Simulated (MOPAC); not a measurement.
# B2SiH5SCl: frequency calculation (part 1 of 3)

System: B2SiH5SCl.
Method: PM6-DH+, closed shell, dispersion DH+ (MOPAC 23.2.5).

The geometry was optimised with PM6-DH+.

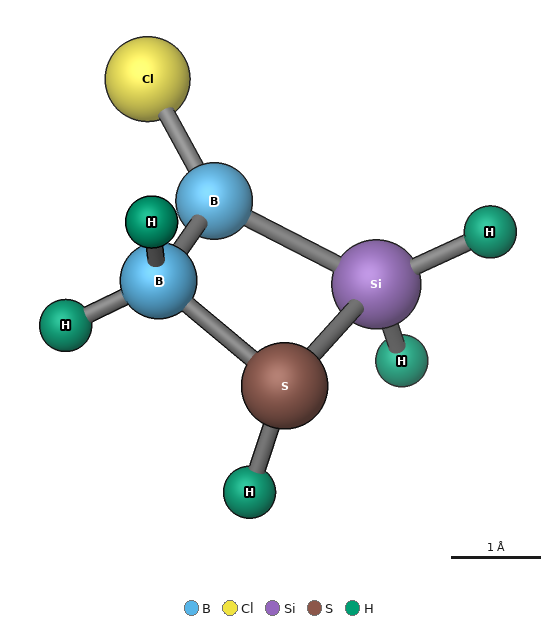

Fig. 1: The structure (ball-and-stick view, seen at a tilt).

### Input (input.mop)
```
PM6-DH+ THERMO SINGLET FORCE LET CHARGE=0 AUX(PRECISION=6) THREADS=1
B2ClH5SSi charge 0

B      0.000000 1     0.000000 1     0.000000 1
B      1.616215 1     0.000000 1     0.000000 1
Cl     2.627721 1     1.397815 1     0.000000 1
Si     2.032274 1    -2.030935 1     0.016231 1
S     -0.211524 1    -1.839482 1    -0.000870 1
H     -0.469238 1     0.556031 1    -0.948915 1
H     -0.404629 1     0.452134 1     1.035181 1
H      2.543793 1    -2.770924 1    -1.175448 1
H      2.491614 1    -2.729960 1     1.253109 1
H     -0.675294 1    -2.215065 1    -1.207219 1
```

Run on 1 thread of Arm Neoverse N1, 16 GiB of memory available, shared host.

Run as:
```bash
mopac input.mop
```

### Output
```
MOPAC v23.2.5
PM6-DH+ CALCULATION RESULTS

 *  PM6-DH+    - CORRECT DISPERSION AND HYDROGEN BOND TERMS USING PM6-DH+
 *  SINGLET    - SPIN STATE DEFINED AS A SINGLET
 *
 *
 *
 *                 CHARGE ON SYSTEM = 0
 *
 *
 *
 *  LET        - OVERRIDE SOME SAFETY CHECKS
 *  FORCE      - FORCE CALCULATION SPECIFIED
 *  THREADS=1  - MULTI-THREADING NOT USED
 *  AUX        - OUTPUT AUXILIARY INFORMATION
 *  THERMO     - THERMODYNAMIC QUANTITIES TO BE CALCULATED
PM6-DH+ THERMO SINGLET FORCE LET CHARGE=0 AUX(PRECISION=6) THREADS=1
 B2ClH5SSi charge 0

   ATOM   CHEMICAL          X               Y               Z
  NUMBER   SYMBOL      (ANGSTROMS)     (ANGSTROMS)     (ANGSTROMS)

     1       B          0.00000000  *   0.00000000  *   0.00000000  *
     2       B          1.61621500  *   0.00000000  *   0.00000000  *
     3      Cl          2.62772100  *   1.39781500  *   0.00000000  *
     4      Si          2.03227400  *  -2.03093500  *   0.01623100  *
     5       S         -0.21152400  *  -1.83948200  *  -0.00087000  *
     6       H         -0.46923800  *   0.55603100  *  -0.94891500  *
     7       H         -0.40462900  *   0.45213400  *   1.03518100  *
     8       H          2.54379300  *  -2.77092400  *  -1.17544800  *
     9       H          2.49161400  *  -2.72996000  *   1.25310900  *
    10       H         -0.67529400  *  -2.21506500  *  -1.20721900  *

          CARTESIAN COORDINATES

    NO.       ATOM           X           Y           Z

     1         B          0.0000      0.0000      0.0000
     2         B          1.6162      0.0000      0.0000
     3        Cl          2.6277      1.3978      0.0000
     4        Si          2.0323     -2.0309      0.0162
     5         S         -0.2115     -1.8395     -0.0009
     6         H         -0.4692      0.5560     -0.9489
     7         H         -0.4046      0.4521      1.0352
     8         H          2.5438     -2.7709     -1.1754
     9         H          2.4916     -2.7300      1.2531
    10         H         -0.6753     -2.2151     -1.2072

 "Third-Generation Hydrogen-Bonding Corrections for Semiempirical QM Methods and Force Fields"

           Empirical Formula: H5 B2 Cl Si S  =    10 atoms

      MOLECULAR POINT GROUP   :   C1

 SINGLET STATE CALCULATION

      RHF CALCULATION, NO. OF DOUBLY OCCUPIED LEVELS = 14

          *********************************************
          *                                           *
          *                 WARNING                   *
          *                                           *
          *********************************************

          Dispersion parameters missing for Silicon

          *********************************************
          *                                           *
          *              END OF WARNING               *
          *                                           *
          *********************************************

          HEAT OF FORMATION =      -0.128467 KCALS/MOLE

          CARTESIAN COORDINATE DERIVATIVES

   NUMBER  ATOM         X            Y            Z

     1       B      0.001141    -0.002047     0.001205
     2       B      0.002089    -0.000179    -0.003106
     3      Cl     -0.001474    -0.000592     0.001497
     4      Si      0.000147     0.001461     0.000627
     5       S     -0.002607     0.000946     0.001786
     6       H     -0.000343     0.001738     0.000433
     7       H     -0.001134     0.000857    -0.001171
     8       H     -0.000216    -0.000979    -0.000553
     9       H      0.000532    -0.000407    -0.000501
    10       H      0.001861    -0.000803    -0.000217

 DIPOLE           X         Y         Z       TOTAL
 POINT-CHG.     0.846    -4.599    -0.850     4.753
 HYBRID         0.224     0.365    -0.171     0.462
 SUM            1.071    -4.234    -1.022     4.485

          GRADIENT NORM =   0.00722

          TIME FOR SCF CALCULATION =    0.01

          TIME FOR DERIVATIVES     =    0.01

          MOLECULAR WEIGHT =  122.26

          ROTATIONAL CONSTANTS IN CM(-1)

          A =    0.14981511   B =    0.04766345   C =    0.03717884

           PRINCIPAL MOMENTS OF INERTIA IN UNITS OF 10**(-40)*GRAM-CM**2

          A =      186.8487   B =      587.3001   C =      752.9216

          ORIENTATION OF MOLECULE IN FORCE CALCULATION

    NO.       ATOM         X         Y         Z

     1          B      -1.3450    0.5989    0.0051
     2          B       0.2712    0.5989    0.0051
     3         Cl       1.2827    1.9967    0.0051
     4         Si       0.6872   -1.4321    0.0213
     5          S      -1.5566   -1.2406    0.0042
     6          H      -1.8143    1.1549   -0.9438
     7          H      -1.7497    1.0510    1.0403
     8          H       1.1988   -2.1720   -1.1703
     9          H       1.1466   -2.1311    1.2582
    10          H      -2.0203   -1.6162   -1.2021

    FIRST DERIVATIVES WILL BE USED IN THE CALCULATION OF SECOND DERIVATIVES

          ESTIMATED TIME TO COMPLETE CALCULATION =        1.17 SECONDS

    FOR POINT-GROUP C1   THERE ARE   1 UNIQUE SYMMETRY FUNCTIONS.

 STEP:   1 TIME =     0.02 SECS, INTEGRAL =      0.02 TIME LEFT: 172799.96
 STEP:   2 TIME =     0.02 SECS, INTEGRAL =      0.04 TIME LEFT: 172799.94
 STEP:   3 TIME =     0.02 SECS, INTEGRAL =      0.06 TIME LEFT: 172799.92
 STEP:   4 TIME =     0.02 SECS, INTEGRAL =      0.08 TIME LEFT: 172799.90
 STEP:   5 TIME =     0.02 SECS, INTEGRAL =      0.10 TIME LEFT: 172799.88
 STEP:   6 TIME =     0.02 SECS, INTEGRAL =      0.12 TIME LEFT: 172799.86
 STEP:   7 TIME =     0.02 SECS, INTEGRAL =      0.14 TIME LEFT: 172799.84
 STEP:   8 TIME =     0.02 SECS, INTEGRAL =      0.16 TIME LEFT: 172799.82
 STEP:   9 TIME =     0.02 SECS, INTEGRAL =      0.18 TIME LEFT: 172799.80
 STEP:  10 TIME =     0.02 SECS, INTEGRAL =      0.20 TIME LEFT: 172799.79
 STEP:  11 TIME =     0.02 SECS, INTEGRAL =      0.21 TIME LEFT: 172799.77
 STEP:  12 TIME =     0.02 SECS, INTEGRAL =      0.23 TIME LEFT: 172799.75
 STEP:  13 TIME =     0.02 SECS, INTEGRAL =      0.25 TIME LEFT: 172799.73
 STEP:  14 TIME =     0.02 SECS, INTEGRAL =      0.27 TIME LEFT: 172799.71
 STEP:  15 TIME =     0.02 SECS, INTEGRAL =      0.30 TIME LEFT: 172799.68
 STEP:  16 TIME =     0.02 SECS, INTEGRAL =      0.32 TIME LEFT: 172799.66
 STEP:  17 TIME =     0.02 SECS, INTEGRAL =      0.33 TIME LEFT: 172799.65
 STEP:  18 TIME =     0.02 SECS, INTEGRAL =      0.35 TIME LEFT: 172799.63
 STEP:  19 TIME =     0.02 SECS, INTEGRAL =      0.37 TIME LEFT: 172799.61
 STEP:  20 TIME =     0.02 SECS, INTEGRAL =      0.39 TIME LEFT: 172799.59
 STEP:  21 TIME =     0.02 SECS, INTEGRAL =      0.41 TIME LEFT: 172799.57
 STEP:  22 TIME =     0.02 SECS, INTEGRAL =      0.43 TIME LEFT: 172799.55
 STEP:  23 TIME =     0.02 SECS, INTEGRAL =      0.45 TIME LEFT: 172799.54
 STEP:  24 TIME =     0.02 SECS, INTEGRAL =      0.46 TIME LEFT: 172799.52
 STEP:  25 TIME =     0.02 SECS, INTEGRAL =      0.48 TIME LEFT: 172799.50
 STEP:  26 TIME =     0.02 SECS, INTEGRAL =      0.50 TIME LEFT: 172799.48
 STEP:  27 TIME =     0.02 SECS, INTEGRAL =      0.52 TIME LEFT: 172799.46
 STEP:  28 TIME =     0.02 SECS, INTEGRAL =      0.54 TIME LEFT: 172799.44
 STEP:  29 TIME =     0.02 SECS, INTEGRAL =      0.56 TIME LEFT: 172799.42
 STEP:  30 TIME =     0.02 SECS, INTEGRAL =      0.58 TIME LEFT: 172799.40

(To convert to Hartree/Bohr^2, multiply by (10^(-21) x N x a0^2)/(4.184 x 627.51) =  0.0642)

           FORCE MATRIX IN MILLIDYNES/ANGSTROM

                  B  1       B  2      Cl  3      Si  4       S  5       H  6
 ------------------------------------------------------------------------------
     B    1   9.244956
     B    2   3.174146   6.550673
    Cl    3   0.234099   3.265566   3.639515
    Si    4   0.303254   1.459526   0.214760   5.951912
     S    5   1.823217   0.455083   0.040900   1.531343   6.150880
     H    6   4.231520   0.230904   0.024639   0.087065   0.437539   4.559460
     H    7   4.163039   0.230995   0.025383   0.082450   0.365734   0.232775
     H    8   0.073763   0.146381   0.036938   2.462303   0.116096   0.023617
     H    9   0.074228   0.154229   0.039461   2.456600   0.094385   0.012967
     H   10   0.246901   0.074214   0.015825   0.171956   4.102399   0.024705

                  H  7       H  8       H  9       H 10
 ------------------------------------------------------
     H    7   4.510440
     H    8   0.012390   2.475716
     H    9   0.025047   0.200441   2.470858
     H   10   0.071287   0.017070   0.024643   4.186588

          HEAT OF FORMATION =      -0.128467 KCALS/MOLE

          ZERO POINT ENERGY      33.614 KCAL/MOL

           NORMAL COORDINATE ANALYSIS (Total motion = 1 Angstrom)

   Root No.       1         2         3         4         5         6         7         8

                 1 A       2 A       3 A       4 A       5 A       6 A       7 A       8 A

                  62.7     171.6     208.5     255.1     364.6     378.3     412.7     438.5

           1    0.0013   -0.0988   -0.0102   -0.0583   -0.0026    0.0798   -0.0216   -0.0507
           2   -0.0045   -0.0119    0.0183    0.0751    0.0003   -0.0165    0.0045   -0.0052
           3    0.1072    0.0012   -0.0055    0.0114    0.0306    0.0022    0.0025    0.0026
           4    0.0018   -0.0954   -0.0102   -0.0625    0.0014    0.0596   -0.0166   -0.0429
           5    0.0003    0.0557   -0.0092   -0.0421    0.0010   -0.0591    0.0120    0.0251
           6    0.0409    0.0066    0.1216   -0.0571    0.0303    0.0049    0.0026   -0.0005
           7    0.0003    0.0568   -0.0110   -0.0552    0.0027   -0.0317    0.0056    0.0177
           8    0.0014   -0.0531   -0.0116   -0.0750    0.0022   -0.0408    0.0072    0.0234
           9   -0.0338   -0.0010   -0.0210    0.0084   -0.0020   -0.0003    0.0001   -0.0002
          10   -0.0011    0.0095    0.0071    0.0478   -0.0069    0.0311    0.0109    0.1140
          11    0.0001    0.0869   -0.0069   -0.0158    0.0012    0.0662   -0.0183   -0.0485
          12    0.0316    0.0003   -0.0006    0.0005   -0.0246   -0.0009    0.0102   -0.0093
          13   -0.0025   -0.0018    0.0136    0.0591    0.0057   -0.0536   -0.0079   -0.0892
          14   -0.0030   -0.0350    0.0153    0.0806   -0.0042    0.0019    0.0037    0.0097
          15   -0.0514   -0.0012   -0.0036   -0.0035   -0.0009    0.0034   -0.0029    0.0067
          16   -0.0551   -0.1277    0.1444   -0.1095    0.1560    0.1593    0.0021    0.0018
          17    0.0824   -0.0451   -0.0111    0.0929   -0.0254    0.0166   -0.0062   -0.0108
          18    0.1865   -0.0032   -0.1013    0.0498   -0.0677   -0.0198   -0.0164   -0.0288
          19    0.0597   -0.1238   -0.1699    0.0308   -0.1785    0.0703   -0.0559   -0.0466
          20   -0.1001   -0.0444    0.0467    0.0409    0.0260    0.0475    0.0038    0.0488
          21    0.1725    0.0050   -0.0836    0.0612   -0.0551   -0.0303   -0.0117   -0.0209
          22    0.0451    0.0572    0.0141    0.0701    0.0146    0.0024   -0.2848    0.2605
          23   -0.0042    0.1375    0.1664   -0.1115   -0.2237    0.0696   -0.1068   -0.0610
          24    0.0541   -0.0121   -0.1050    0.0719    0.1260   -0.0135   -0.0665    0.0542
          25   -0.0542    0.0612    0.0098    0.0374   -0.0431    0.1402    0.2950   -0.0808
          26    0.0017    0.0987   -0.1777    0.1053    0.2285    0.1291    0.0433   -0.0860
          27    0.0525   -0.0109   -0.0996    0.0717    0.1182   -0.0090   -0.0623    0.0526
          28    0.0686    0.0114   -0.0188   -0.0068   -0.0220    0.0889    0.2015   -0.0925
          29    0.1061   -0.0552   -0.0071    0.0342    0.0027    0.0800    0.0286    0.1181
          30   -0.1129   -0.0001    0.0161    0.0375    0.0081   -0.0776   -0.0947   -0.0253

   Root No.       9        10        11        12        13        14        15        16

                 9 A      10 A      11 A      12 A      13 A      14 A      15 A      16 A

                 523.2     617.3     624.7     660.1     683.8     796.1     858.2     861.7

           1   -0.0061   -0.0005   -0.0011    0.0026    0.0078    0.0345   -0.0192    0.0491
           2    0.0040    0.0462    0.0188   -0.0283    0.1872    0.0029   -0.0159    0.0153
           3    0.0148    0.0371   -0.0505   -0.0063   -0.0017   -0.0075    0.0446    0.0158
           4   -0.0047    0.0085    0.0035   -0.0097    0.0075   -0.0488   -0.0138    0.0333
           5    0.0057   -0.0212   -0.0100    0.0078   -0.0087    0.0999   -0.0171    0.0739
           6   -0.0277   -0.0489    0.0643    0.0191    0.0176   -0.0039    0.0055    0.0019
           7   -0.0018    0.0043    0.0019    0.0003   -0.0045   -0.0101    0.0040   -0.0126
           8   -0.0032    0.0080    0.0033    0.0004   -0.0020   -0.0149    0.0052   -0.0177
           9    0.0016    0.0024   -0.0031   -0.0007   -0.0005   -0.0000   -0.0000   -0.0000
          10   -0.0106   -0.0159   -0.0088   -0.0123    0.0132   -0.0099   -0.0012    0.0001
          11   -0.0013   -0.0193   -0.0106   -0.0083    0.0043   -0.0102    0.0030    0.0013
          12   -0.0091    0.0081   -0.0180    0.0017    0.0012   -0.0007   -0.0019   -0.0008
          13    0.0081   -0.0046   -0.0063    0.0101   -0.0031    0.0028   -0.0035   -0.0072
          14   -0.0035   -0.0070    0.0019    0.0008   -0.0688   -0.0121    0.0089    0.0057
          15    0.0187   -0.0039    0.0100   -0.0021   -0.0044    0.0035   -0.0142   -0.0051
          16    0.0222    0.0670   -0.1595   -0.0839   -0.0846    0.2798    0.0369   -0.2037
          17   -0.0788   -0.0026    0.0482   -0.1429    0.0118    0.1840   -0.1767   -0.2111
          18   -0.0515   -0.0267    0.0516   -0.0335   -0.0520   -0.0213   -0.0809    0.0060
          19   -0.0478   -0.1594    0.1170    0.1029    0.1165    0.1844    0.2178   -0.1366
          20    0.0963   -0.0087   -0.0694    0.1336    0.2115    0.0095    0.2848   -0.0307
          21   -0.0468   -0.0064    0.0406   -0.0391    0.0207    0.0499    0.0005   -0.0375
          22    0.0847    0.2251    0.1584    0.0709   -0.1330    0.1109    0.0216    0.0621
          23    0.0463    0.2019    0.0011    0.0376   -0.0676   -0.0476   -0.0190   -0.1125
          24    0.0029   -0.0187    0.0498    0.0095   -0.0145    0.0636    0.0202    0.0901
          25   -0.1752    0.2147    0.0602    0.1454   -0.0742    0.0981    0.0116    0.0582
          26   -0.0840    0.0922    0.1388    0.0952   -0.0147   -0.0514   -0.0188   -0.1132
          27    0.0067   -0.0213    0.0382    0.0008    0.0203   -0.0537   -0.0180   -0.0813
          28    0.3306    0.0040    0.1779   -0.1481   -0.1009    0.0206    0.0705    0.0057
          29    0.1766   -0.0712   -0.0912    0.2876    0.0849   -0.0047   -0.2656   -0.0828
          30   -0.1690    0.0123   -0.0344   -0.0321   -0.0186   -0.0060    0.0469    0.0185

   Root No.      17        18        19        20        21        22        23        24

                17 A      18 A      19 A      20 A      21 A      22 A      23 A      24 A

                 901.4     988.9    1141.8    2051.7    2086.4    2690.9    2834.3    2900.5
```

Time and hardware: the MOPAC run behind this (10 atoms in its input) took 0.69 s of wall time on one thread of Arm Neoverse N1. The machine was shared, so the time is rough.
